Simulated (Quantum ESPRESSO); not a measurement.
**Run report: SnSe2, relaxation of cell and atoms (part 1 of 3)**

SnSe2 (P-3m1, 3 atoms in the cell), computed with Kohn-Sham DFT of a periodic cell, rPW86PBE with rVV10, SSSP 1.3 efficiency PBE, no spin polarisation (Quantum ESPRESSO 7.5).

The structure was built on a prototype by a generator; it need not be a known phase.

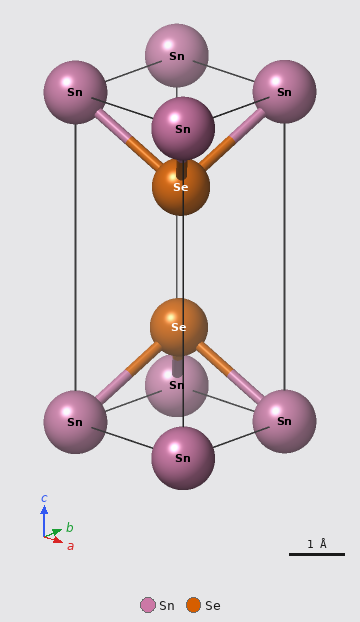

**Figure 1.** The input geometry (ball-and-stick view of the cell of the calculation, seen at an oblique angle). An atom can appear more than once, as a periodic image. Near neighbours in the periodic cell (some may lie outside the picture): Sn has 6 Se at 2.68 Å; Se has 3 Sn at 2.68 Å.

### Summary

```tsv
quantity	value
outcome	converged
space group (tolerance 0.01 Å)	P-3m1 (164)
electrons treated	26
free energy	−3416.8457 eV
Fermi energy	6.473 eV
gap on the k-point mesh	0.21 eV
pressure	0.03 GPa
final volume	80.98 Å³
largest force (length of the vector) at the end	0.002 eV/Å
final cell	a = 3.936 Å, b = 3.936 Å, c = 6.037 Å, α = 90.00°, β = 90.00°, γ = 120.00°
hardware	1 thread of Intel Xeon @ 2.90GHz (Ice Lake), 128 GiB of memory available, shared host
wall time	21 min
peak memory	0.43 GiB
```

### Notes

Further notes kept with the run: potentials made for another functional. Points of doubt noted for this run: potentials made for another functional.

### The input
```
&CONTROL
  calculation = 'vc-relax'
  prefix = 'pwscf'
  outdir = './tmp'
  pseudo_dir = './pseudo'
  tprnfor = .true.
  tstress = .true.
  disk_io = 'low'
  nstep = 40
  forc_conv_thr = 0.0004
  etot_conv_thr = 1d-05
/
&SYSTEM
  ibrav = 0
  nat = 3
  ntyp = 2
  ecutwfc = 60
  ecutrho = 480
  nbnd = 20
  input_dft = 'rvv10'
  occupations = 'smearing'
  smearing = 'fd'
  degauss = 0.00367493
/
&ELECTRONS
  conv_thr = 6d-10
  electron_maxstep = 120
  mixing_beta = 0.5
/
&IONS
  ion_dynamics = 'bfgs'
/
&CELL
  cell_dynamics = 'bfgs'
  press = 0
  press_conv_thr = 0.3
/
ATOMIC_SPECIES
Sn   118.7100 Sn_pbe_v1.uspp.F.UPF
Se    78.9710 Se_pbe_v1.uspp.F.UPF
CELL_PARAMETERS angstrom
   3.8110000000    0.0000000000    0.0000000000
  -1.9055000000    3.3004228138    0.0000000000
   0.0000000000    0.0000000000    6.1370000000
ATOMIC_POSITIONS crystal
Sn     0.0000000000    0.0000000000    0.0000000000
Se     0.3333333333    0.6666666667    0.2500000000
Se     0.6666666667    0.3333333333    0.7500000000
K_POINTS automatic
8 8 5 0 0 0
```

Launched with:
```bash
OMP_NUM_THREADS=1 pw.x -in pw.in > pw.out
```

### The program's output
```
This program is part of the open-source Quantum ESPRESSO suite
     for quantum simulation of materials; please cite
         "P. Giannozzi et al., J. Phys.:Condens. Matter 21 395502 (2009);
         "P. Giannozzi et al., J. Phys.:Condens. Matter 29 465901 (2017);
         "P. Giannozzi et al., J. Chem. Phys. 152 154105 (2020);
          URL
     in publications or presentations arising from this work. More details at

     IMPORTANT: XC functional enforced from input :
     Exchange-correlation= RVV10
                           (   1   4  13   4  26   0   0)
     Any further DFT definition will be discarded
     Please, verify this is what you really want

     Message from routine setup:
     using ibrav=0 with symmetry is DISCOURAGED, use correct ibrav instead

     G-vector sticks info
     --------------------
     sticks:   dense  smooth     PW     G-vecs:    dense   smooth      PW
     Sum        1723     847    253                92571    32631    5155

     Using Slab Decomposition

     bravais-lattice index     =            0
     lattice parameter (alat)  =       7.2017  a.u.
     unit-cell volume          =     520.9083 (a.u.)^3
     number of atoms/cell      =            3
     number of atomic types    =            2
     number of electrons       =        26.00
     number of Kohn-Sham states=           20
     kinetic-energy cutoff     =      60.0000  Ry
     charge density cutoff     =     480.0000  Ry
     scf convergence threshold =      6.0E-10
     mixing beta               =       0.5000
     number of iterations used =            8  plain     mixing
     energy convergence thresh.=      1.0E-05
     force convergence thresh. =      4.0E-04
     press convergence thresh. =      3.0E-01
     Exchange-correlation= RVV10
                           (   1   4  13   4  26   0   0)
     nstep                     =           40

     celldm(1)=   7.201746  celldm(2)=   0.000000  celldm(3)=   0.000000
     celldm(4)=   0.000000  celldm(5)=   0.000000  celldm(6)=   0.000000

     crystal axes: (cart. coord. in units of alat)
               a(1) = (   1.000000   0.000000   0.000000 )
               a(2) = (  -0.500000   0.866025   0.000000 )
               a(3) = (   0.000000   0.000000   1.610338 )

     reciprocal axes: (cart. coord. in units 2 pi/alat)
               b(1) = (  1.000000  0.577350 -0.000000 )
               b(2) = (  0.000000  1.154701  0.000000 )
               b(3) = (  0.000000 -0.000000  0.620987 )

     PseudoPot. # 1 for Sn read from file:
     Sn_pbe_v1.uspp.F.UPF
     Pseudo is Ultrasoft + core correction, Zval = 14.0
     Generated by new atomic code, or converted to UPF format
     Using radial grid of  891 points,  6 beta functions with:
                l(1) =   0
                l(2) =   0
                l(3) =   1
                l(4) =   1
                l(5) =   2
                l(6) =   2
     Q(r) pseudized with  6 coefficients,  rinner =    1.200   1.200   1.200
                                                       1.200   1.200

     PseudoPot. # 2 for Se read from file:
     Se_pbe_v1.uspp.F.UPF
     Pseudo is Ultrasoft + core correction, Zval =  6.0
     Generated by new atomic code, or converted to UPF format
     Using radial grid of  877 points,  6 beta functions with:
                l(1) =   0
                l(2) =   0
                l(3) =   1
                l(4) =   1
                l(5) =   2
                l(6) =   2
     Q(r) pseudized with  8 coefficients,  rinner =    1.300   1.300   1.300
                                                       1.300   1.300

     atomic species   valence    mass     pseudopotential
     Sn               14.00   118.71000     Sn( 1.00)
     Se                6.00    78.97100     Se( 1.00)

     12 Sym. Ops., with inversion, found

   Cartesian axes

     site n.     atom                  positions (alat units)
         1        Sn     tau(   1) = (   0.0000000   0.0000000   0.0000000  )
         2        Se     tau(   2) = (  -0.0000000   0.5773503   0.4025846  )
         3        Se     tau(   3) = (   0.5000000   0.2886751   1.2077539  )

     number of k points=    40  Fermi-Dirac smearing, width (Ry)=  0.0037
                       cart. coord. in units 2pi/alat
        k(    1) = (   0.0000000   0.0000000   0.0000000), wk =   0.0062500
        k(    2) = (   0.0000000   0.0000000   0.1241975), wk =   0.0125000
        k(    3) = (   0.0000000   0.0000000   0.2483950), wk =   0.0125000
        k(    4) = (   0.0000000   0.1443376   0.0000000), wk =   0.0375000
        k(    5) = (   0.0000000   0.1443376   0.1241975), wk =   0.0375000
        k(    6) = (   0.0000000   0.1443376   0.2483950), wk =   0.0375000
        k(    7) = (   0.0000000   0.2886751   0.0000000), wk =   0.0375000
        k(    8) = (   0.0000000   0.2886751   0.1241975), wk =   0.0375000
        k(    9) = (   0.0000000   0.2886751   0.2483950), wk =   0.0375000
        k(   10) = (   0.0000000   0.4330127   0.0000000), wk =   0.0375000
        k(   11) = (   0.0000000   0.4330127   0.1241975), wk =   0.0375000
        k(   12) = (   0.0000000   0.4330127   0.2483950), wk =   0.0375000
        k(   13) = (   0.0000000  -0.5773503   0.0000000), wk =   0.0187500
        k(   14) = (   0.0000000  -0.5773503   0.1241975), wk =   0.0375000
        k(   15) = (   0.0000000  -0.5773503   0.2483950), wk =   0.0375000
        k(   16) = (   0.1250000   0.2165064   0.0000000), wk =   0.0375000
        k(   17) = (   0.1250000   0.2165064   0.1241975), wk =   0.0750000
        k(   18) = (   0.1250000   0.2165064   0.2483950), wk =   0.0750000
        k(   19) = (   0.1250000   0.3608439   0.0000000), wk =   0.0750000
        k(   20) = (   0.1250000   0.3608439   0.1241975), wk =   0.0750000
        k(   21) = (   0.1250000   0.3608439   0.2483950), wk =   0.0750000
        k(   22) = (   0.1250000   0.5051815   0.0000000), wk =   0.0750000
        k(   23) = (   0.1250000   0.5051815   0.1241975), wk =   0.0750000
        k(   24) = (   0.1250000   0.5051815   0.2483950), wk =   0.0750000
        k(   25) = (   0.2500000   0.4330127   0.0000000), wk =   0.0375000
        k(   26) = (   0.2500000   0.4330127   0.1241975), wk =   0.0750000
        k(   27) = (   0.2500000   0.4330127   0.2483950), wk =   0.0750000
        k(   28) = (   0.2500000   0.5773503   0.0000000), wk =   0.0375000
        k(   29) = (   0.2500000   0.5773503   0.1241975), wk =   0.0750000
        k(   30) = (   0.2500000   0.5773503   0.2483950), wk =   0.0750000
        k(   31) = (   0.0000000   0.1443376  -0.1241975), wk =   0.0375000
        k(   32) = (   0.0000000   0.1443376  -0.2483950), wk =   0.0375000
        k(   33) = (   0.0000000   0.2886751  -0.1241975), wk =   0.0375000
        k(   34) = (   0.0000000   0.2886751  -0.2483950), wk =   0.0375000
        k(   35) = (   0.0000000   0.4330127  -0.1241975), wk =   0.0375000
        k(   36) = (   0.0000000   0.4330127  -0.2483950), wk =   0.0375000
        k(   37) = (  -0.1250000   0.3608439  -0.1241975), wk =   0.0750000
        k(   38) = (  -0.1250000   0.3608439  -0.2483950), wk =   0.0750000
        k(   39) = (  -0.1250000   0.5051815  -0.1241975), wk =   0.0750000
        k(   40) = (  -0.1250000   0.5051815  -0.2483950), wk =   0.0750000

     Dense  grid:    92571 G-vectors     FFT dimensions: (  54,  54,  81)

     Smooth grid:    32631 G-vectors     FFT dimensions: (  36,  36,  60)

     Initial potential from superposition of free atoms

     starting charge      24.9998, renormalised to      26.0000

Carrying out rVV10 run using the following parameters:
Nqs =      20    Nr_points =    1024   r_max =   100.000
b_value =  6.30000    beta =  0.00901
     q_mesh =  0.00010000  0.00030000  0.00058939  0.00100810
               0.00161396  0.00249058  0.00375900  0.00559430
               0.00824984  0.01209221  0.01765183  0.02569619
               0.03733578  0.05417739  0.07854596  0.11380545
               0.16482331  0.23864234  0.34545298  0.50000000

Gradients computed in Reciprocal space

     Starting wfcs are   17 randomized atomic wfcs +    3 random wfcs

     Self-consistent Calculation

     iteration #  1     ecut=    60.00 Ry     beta= 0.50
     Davidson diagonalization with overlap
     ethr =  1.00E-02,  avg # of iterations =  6.1

     total energy              =    -250.97886047 Ry
     estimated scf accuracy    <       0.49359455 Ry

     iteration #  2     ecut=    60.00 Ry     beta= 0.50
     Davidson diagonalization with overlap
     ethr =  1.90E-03,  avg # of iterations =  2.0

     total energy              =    -251.09695396 Ry
     estimated scf accuracy    <       0.08957234 Ry

     iteration #  3     ecut=    60.00 Ry     beta= 0.50
     Davidson diagonalization with overlap
     ethr =  3.45E-04,  avg # of iterations =  2.2

     total energy              =    -251.11838599 Ry
     estimated scf accuracy    <       0.01092265 Ry

     iteration #  4     ecut=    60.00 Ry     beta= 0.50
     Davidson diagonalization with overlap
     ethr =  4.20E-05,  avg # of iterations =  3.3

     total energy              =    -251.12024266 Ry
     estimated scf accuracy    <       0.00084153 Ry

     iteration #  5     ecut=    60.00 Ry     beta= 0.50
     Davidson diagonalization with overlap
     ethr =  3.24E-06,  avg # of iterations =  4.5

     total energy              =    -251.12030030 Ry
     estimated scf accuracy    <       0.00002054 Ry

     iteration #  6     ecut=    60.00 Ry     beta= 0.50
     Davidson diagonalization with overlap
     ethr =  7.90E-08,  avg # of iterations =  5.3

     total energy              =    -251.12033313 Ry
     estimated scf accuracy    <       0.00000097 Ry

     iteration #  7     ecut=    60.00 Ry     beta= 0.50
     Davidson diagonalization with overlap
     ethr =  3.75E-09,  avg # of iterations =  4.5

     total energy              =    -251.12033371 Ry
     estimated scf accuracy    <       0.00000008 Ry

     iteration #  8     ecut=    60.00 Ry     beta= 0.50
     Davidson diagonalization with overlap
     ethr =  2.95E-10,  avg # of iterations =  3.5

     total energy              =    -251.12033375 Ry
     estimated scf accuracy    <          3.2E-09 Ry

     iteration #  9     ecut=    60.00 Ry     beta= 0.50
     Davidson diagonalization with overlap
     ethr =  1.22E-11,  avg # of iterations =  5.1

     End of self-consistent calculation

          k = 0.0000 0.0000 0.0000 (  4031 PWs)   bands (ev):

   -14.6279 -14.6279 -14.5834 -14.5724 -14.5724  -7.2865  -5.5244   0.5910
     6.0277   6.0277   6.3404   6.3404   6.7089   7.6416   9.6555  11.3257
    11.3257  14.8455  15.7414  15.7414

          k = 0.0000 0.0000 0.1242 (  4085 PWs)   bands (ev):

   -14.6279 -14.6279 -14.5834 -14.5724 -14.5724  -7.2319  -5.6410   0.8705
     5.7807   5.9872   5.9872   6.4035   6.4035   8.3701   9.6584  11.2238
    11.2238  15.0609  15.4797  15.4798

          k = 0.0000 0.0000 0.2484 (  4102 PWs)   bands (ev):

   -14.6279 -14.6279 -14.5833 -14.5724 -14.5724  -7.1271  -5.8402   1.4243
     4.7493   5.9401   5.9401   6.4883   6.4883   9.0072   9.6270  11.0674
    11.0674  14.8250  15.1744  15.1744

          k = 0.0000 0.1443 0.0000 (  4073 PWs)   bands (ev):

   -14.6352 -14.6223 -14.5796 -14.5756 -14.5716  -7.1306  -5.4239   0.6194
     4.5764   5.4587   5.5717   6.5857   6.7206   8.7285  10.3262  11.1104
    11.6198  14.4166  15.1520  15.9090

          k = 0.0000 0.1443 0.1242 (  4066 PWs)   bands (ev):

   -14.6352 -14.6223 -14.5796 -14.5756 -14.5716  -7.0766  -5.5349   0.8391
     4.6689   5.5381   5.5423   6.1394   6.4598   8.8304  10.4903  11.2510
    11.7157  14.3626  14.8831  15.5452

          k = 0.0000 0.1443 0.2484 (  4083 PWs)   bands (ev):

   -14.6352 -14.6223 -14.5795 -14.5756 -14.5716  -6.9733  -5.7261   1.2684
     4.7733   4.9983   5.5764   5.8424   6.4304   8.9743  10.5177  11.5874
    11.5957  13.9391  14.9821  15.4478

          k = 0.0000 0.2887 0.0000 (  4083 PWs)   bands (ev):

   -14.6551 -14.6117 -14.5856 -14.5668 -14.5656  -6.6869  -5.1882   0.4805
     3.1091   4.3479   4.7429   6.4985   6.5935   8.6648  10.5842  12.0657
    12.3555  13.2996  14.8498  16.1899

          k = 0.0000 0.2887 0.1242 (  4076 PWs)   bands (ev):

   -14.6551 -14.6117 -14.5856 -14.5668 -14.5656  -6.6357  -5.2789   0.4893
     3.4868   4.3591   4.8201   5.9999   6.4318   8.2560  10.9910  12.3442
    13.0012  13.5608  14.7240  15.3184

          k = 0.0000 0.2887 0.2484 (  4073 PWs)   bands (ev):

   -14.6552 -14.6117 -14.5856 -14.5668 -14.5655  -6.5383  -5.4413   0.6430
     3.5110   4.7877   4.9030   5.3147   6.2853   8.2037  11.2444  12.4449
    12.8205  13.5507  14.9555  15.5740

          k = 0.0000 0.4330 0.0000 (  4096 PWs)   bands (ev):

   -14.6764 -14.6062 -14.5928 -14.5568 -14.5528  -6.0604  -5.0255  -0.1489
     2.4979   3.7174   4.2360   5.9070   6.4779   8.0244  10.5678  12.1503
    12.2949  13.5838  15.9647  16.6764

          k = 0.0000 0.4330 0.1242 (  4094 PWs)   bands (ev):

   -14.6765 -14.6062 -14.5929 -14.5568 -14.5528  -6.0184  -5.0758  -0.2510
     2.6031   4.0264   4.3017   5.7375   6.3173   7.6367  10.7933  12.4823
    12.7905  13.6293  15.1715  16.4915

          k = 0.0000 0.4330 0.2484 (  4079 PWs)   bands (ev):

   -14.6766 -14.6062 -14.5929 -14.5568 -14.5527  -5.9379  -5.1781  -0.2540
     2.3447   4.3983   4.7081   5.5659   6.1111   7.5346  11.1079  12.2773
    12.8822  12.9336  15.8573  16.8376

          k = 0.0000-0.5774 0.0000 (  4088 PWs)   bands (ev):

   -14.6855 -14.6052 -14.5957 -14.5513 -14.5475  -5.6327  -5.0860  -0.5291
     2.2644   3.7820   4.0561   5.4438   6.4204   7.8328  10.4403  12.0734
    12.1168  13.9286  16.5172  17.3010

          k = 0.0000-0.5774 0.1242 (  4076 PWs)   bands (ev):

   -14.6855 -14.6052 -14.5957 -14.5513 -14.5475  -5.6024  -5.1089  -0.5785
     2.0800   4.0384   4.1110   5.7680   6.2792   7.5405  10.5837  12.3240
    12.4033  13.0032  16.0728  17.7081

          k = 0.0000-0.5774 0.2484 (  4098 PWs)   bands (ev):

   -14.6857 -14.6052 -14.5957 -14.5513 -14.5474  -5.5448  -5.1548  -0.6520
     1.8296   4.2124   4.5979   5.9196   6.0490   7.4332  10.8639  11.5872
    12.6494  12.9193  16.0501  17.6620

          k = 0.1250 0.2165 0.0000 (  4061 PWs)   bands (ev):

   -14.6464 -14.6172 -14.5809 -14.5747 -14.5656  -6.8299  -5.2541   0.5705
     3.6632   4.0012   5.7455   5.8753   6.7124   9.0561  11.1404  11.2103
    12.1385  13.7927  14.1955  16.2435

          k = 0.1250 0.2165 0.1242 (  4075 PWs)   bands (ev):

   -14.6464 -14.6172 -14.5809 -14.5746 -14.5656  -6.7778  -5.3531   0.7013
     3.7323   4.1157   5.4667   5.8763   6.5410   8.9855  11.0875  11.4776
    12.3080  13.5835  14.6879  15.4149

          k = 0.1250 0.2165 0.2484 (  4079 PWs)   bands (ev):

   -14.6464 -14.6172 -14.5809 -14.5746 -14.5655  -6.6781  -5.5257   0.9167
     3.8659   4.3903   5.1042   5.7437   6.1646   8.9508  10.9670  12.1092
    12.4781  13.3260  14.8125  15.6878

          k = 0.1250 0.3608 0.0000 (  4094 PWs)   bands (ev):

   -14.6632 -14.6137 -14.5866 -14.5680 -14.5537  -6.2847  -5.0442   0.1250
     2.8212   3.4334   4.6596   5.6573   6.3964   8.5728  11.4997  11.9001
    12.7769  13.2256  14.3967  16.6062

          k = 0.1250 0.3608 0.1242 (  4092 PWs)   bands (ev):

   -14.6633 -14.6137 -14.5866 -14.5680 -14.5536  -6.2384  -5.1131   0.0852
     3.0360   3.4617   4.8265   5.2496   6.4528   8.4010  11.5442  11.9146
    13.3921  13.5585  14.1105  16.0984

          k = 0.1250 0.3608 0.2484 (  4079 PWs)   bands (ev):

   -14.6634 -14.6137 -14.5867 -14.5680 -14.5536  -6.1499  -5.2414   0.1272
     2.8479   3.7830   4.7778   5.4207   6.1958   8.4282  11.6171  12.0736
    12.8649  13.5136  14.6851  15.7961

          k = 0.1250 0.5052 0.0000 (  4096 PWs)   bands (ev):

   -14.6761 -14.6129 -14.5907 -14.5575 -14.5482  -5.6858  -5.0243  -0.4872
     2.4440   3.5825   3.9208   5.4762   5.8575   8.1739  11.4258  11.7853
    12.8900  13.8028  15.8335  16.8586

          k = 0.1250 0.5052 0.1242 (  4096 PWs)   bands (ev):

   -14.6762 -14.6129 -14.5907 -14.5575 -14.5482  -5.6542  -5.0513  -0.5421
     2.3813   3.4297   4.3008   5.3290   6.0877   8.0812  11.3653  12.0522
    12.9941  13.3404  15.6762  16.7175

          k = 0.1250 0.5052 0.2484 (  4088 PWs)   bands (ev):

   -14.6763 -14.6130 -14.5908 -14.5575 -14.5481  -5.5922  -5.1103  -0.5652
     2.1044   3.4833   4.3644   5.7618   6.2558   8.0268  11.5115  11.9313
    12.4315  13.1407  15.2137  17.1455

          k = 0.2500 0.4330 0.0000 (  4113 PWs)   bands (ev):

   -14.6629 -14.6245 -14.5822 -14.5679 -14.5484  -5.7303  -4.9715  -0.4391
     2.6855   3.1638   4.2436   4.7973   5.8863   8.3093  12.4945  12.9057
    13.1115  13.4392  14.1981  16.3785

          k = 0.2500 0.4330 0.1242 (  4104 PWs)   bands (ev):

   -14.6630 -14.6245 -14.5822 -14.5679 -14.5484  -5.6959  -5.0084  -0.4329
     2.4947   3.2130   4.0466   5.0371   6.1874   8.5728  11.6543  12.6851
    13.4334  13.5504  14.1753  16.3789

          k = 0.2500 0.4330 0.2484 (  4096 PWs)   bands (ev):

   -14.6631 -14.6246 -14.5822 -14.5679 -14.5483  -5.6304  -5.0781  -0.4230
     2.3577   3.0474   3.8333   5.7470   6.3720   8.9270  11.1581  12.1935
    12.8734  13.9077  14.6597  15.6929

          k = 0.2500 0.5774 0.0000 (  4101 PWs)   bands (ev):

   -14.6597 -14.6321 -14.5798 -14.5646 -14.5500  -5.3366  -5.0710  -0.7427
     2.7855   3.1309   3.6754   5.0345   5.3501   8.0736  12.7846  13.0162
    13.5947  13.8203  15.2548  15.8581

          k = 0.2500 0.5774 0.1242 (  4089 PWs)   bands (ev):

   -14.6598 -14.6321 -14.5798 -14.5646 -14.5499  -5.3191  -5.0795  -0.7290
     2.5881   2.9156   3.5927   5.3532   5.7821   8.3931  12.0742  12.7490
    13.3859  13.5829  15.4843  16.1212

          k = 0.2500 0.5774 0.2484 (  4101 PWs)   bands (ev):

   -14.6599 -14.6322 -14.5799 -14.5646 -14.5499  -5.2865  -5.0975  -0.7065
     2.3328   2.6979   3.3799   6.0539   6.3300   8.9028  11.4356  11.6576
    12.9007  14.0916  15.0131  16.4159

          k = 0.0000 0.1443-0.1242 (  4066 PWs)   bands (ev):
```
